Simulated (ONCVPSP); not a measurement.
Pseudopotential generation, with input and output: Rn

- system: radon (Rn, Z = 86), core [Xe] 4f14, reference valence 5d10 6s2 6p6, valence charge 18.
- method: ONCV potential, PBE, scalar-relativistic, made with ONCVPSP 4.0.1

## Input
```
# ATOM AND REFERENCE CONFIGURATION
# atsym  z   nc   nv     iexc    psfile
  Rn 86.00   12    3        4      upf
#
#   n    l    f
    1    0    2.00
    2    0    2.00
    2    1    6.00
    3    0    2.00
    3    1    6.00
    3    2   10.00
    4    0    2.00
    4    1    6.00
    4    2   10.00
    4    3   14.00
    5    0    2.00
    5    1    6.00
    5    2   10.00
    6    0    2.00
    6    1    6.00
#
# PSEUDOPOTENTIAL AND OPTIMIZATION
# lmax
    2
#
#   l,   rc,      ep,       ncon, nbas, qcut
    0    1.80    0.00    4    7    4.00
    1    1.75    0.00    4    7    5.10
    2    0.50    0.00    3    6   19.60
#
# LOCAL POTENTIAL
# lloc, lpopt,  rc(5),   dvloc0
    4    5    0.35    2.00
#
# VANDERBILT-KLEINMAN-BYLANDER PROJECTORs
# l, nproj, debl
    0    2    2.00
    1    2    1.90
    2    2    1.20
#
# MODEL CORE CHARGE
# icmod, fcfact, rcfact
    3    5.25    1.60
#
# LOG DERIVATIVE ANALYSIS
# epsh1, epsh2, depsh
   -3.00    5.00    0.02
#
# OUTPUT GRID
# rlmax, drl
    6.00    0.01
#
# TEST CONFIGURATIONS
# ncnf
    4
# nvcnf
#   n    l    f
    3
    5    2   10.00
    6    0    2.00
    6    1    5.00
#
    3
    5    2   10.00
    6    0    2.00
    6    1    4.00
#
    3
    5    2   10.00
    6    0    2.00
    6    1    3.00
#
    3
    5    2   10.00
    6    0    2.00
    6    1    2.00
#
```

Hardware: 1 CPU thread, shared host.

Run as:
```bash
oncvpsp.x < Rn.dat > Rn.out
```

## Output (extracts)
```
ONCVPSP  (Optimized Norm-Conservinng Vanderbilt PSeudopotential)
scalar-relativistic version 4.0.1

#   n    l    f        energy (Ha)
    1    0    2.00    -3.6254244E+03
    2    0    2.00    -6.6016427E+02
    2    1    6.00    -5.5952089E+02
    3    0    2.00    -1.6190494E+02
    3    1    6.00    -1.3346022E+02
    3    2   10.00    -1.0627873E+02
    4    0    2.00    -3.8598916E+01
    4    1    6.00    -2.9290214E+01
    4    2   10.00    -1.9084822E+01
    4    3   14.00    -7.9622308E+00
    5    0    2.00    -7.4103511E+00
    5    1    6.00    -4.6958602E+00
    5    2   10.00    -1.7002441E+00
    6    0    2.00    -8.0403286E-01
    6    1    6.00    -2.8353254E-01

Reference configufation results
  iterations    23
  all-electron total energy (Ha)   -2.35565967D+04

Begin loop to  construct optimized pseudo wave functions
and semi-local pseudopoentials for all angular momenta

   Wellstate for l =  0  n =  8
     eigenvalue =   1.1960
     asymptotic potential =   1.6960
     half-point radius =  4.8274

Calculating optimized projector #   1

 for l=   0

    Fraction of norm inside rc  0.499892
    Optimizing pswf for qcut=   3.99 a_B^-1,  ecut=   7.96 Ha
    Residual kinetic energy error=  3.74D-03 Ha
 ERROR pspot:  first pseudo wave function has node,          program will stop
 ERROR pspot: try changing psp parameters for this l
```

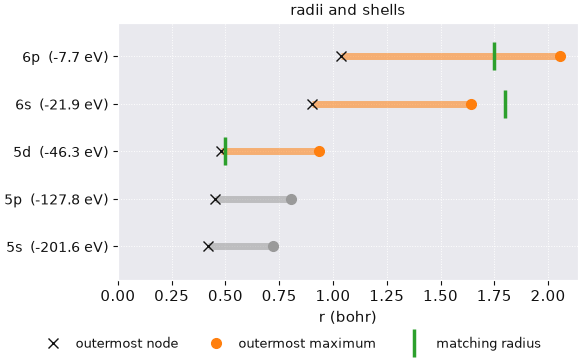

Outer shells of the all-electron reference atom: each bar runs from the outermost node (or the nucleus) to the outermost maximum of u(r); the tick is the radius chosen for the pseudo-wave. Shells without a tick have no pseudo-wave of their own. Levels, nodes and maxima are from ld1.x, scalar-relativistic.

- Radii against the shells: 5d: 0.50 bohr, between node and maximum; 6s: 1.80 bohr, outside the maximum; 6p: 1.75 bohr, between node and maximum.

## What the run reported

| quantity | value |
| --- | --- |
| outcome | ended with an error |

## Diagnosis

The generator stopped with the message “ERROR pspot: first pseudo wave function has node, program will stop”. In words: the optimised pseudo-wave of the first projector has a node, so the radial equation cannot be inverted for a potential. It was at work on the s channel when it stopped.

The ONCVPSP run behind this lasted 0.27 s of wall time on one thread (processor not recorded).
